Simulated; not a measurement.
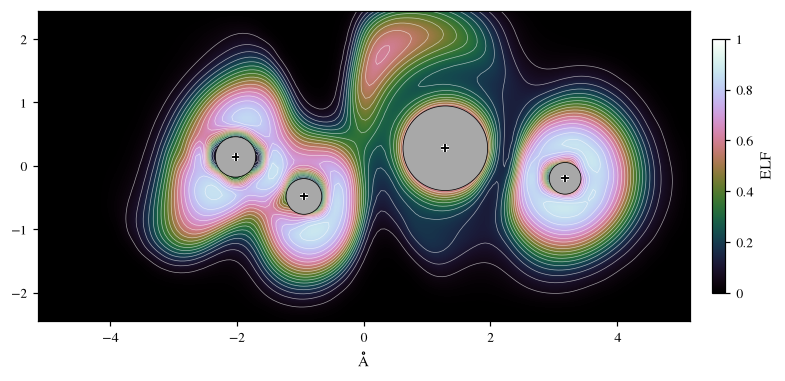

The ELF on a plane through atoms (crosses mark nuclei in the plane; grey discs cover the cores).

Method: isolated molecule in a Gaussian basis; Kohn-Sham density functional theory, functional PBE0.

Candidates:
A. FH$_{2}$InNO (charge +1)
B. BFH$_{4}$InN
C. CH$_{5}$InSi$_{2}$

Which candidate gave the map?

Answer. Candidate A: FH$_{2}$InNO on the plane of atoms In2, O4 and N3, which holds F, In, N and O. N–O (1.25 Å): the ELF peaks at about 0.85 between the atoms: a covalent bond. In–F (1.95 Å): the ELF peaks at about 0.80 in the valence shell of F, 0.6 Å from its nucleus, and drops to about 0.15 between the two atoms.

Time and hardware: 3 timed runs behind this took 7.8 to 9.9 s of wall time each, on 1 to 2 threads of Intel Xeon Platinum 8375C (Ice Lake). Shared hosts; development build.
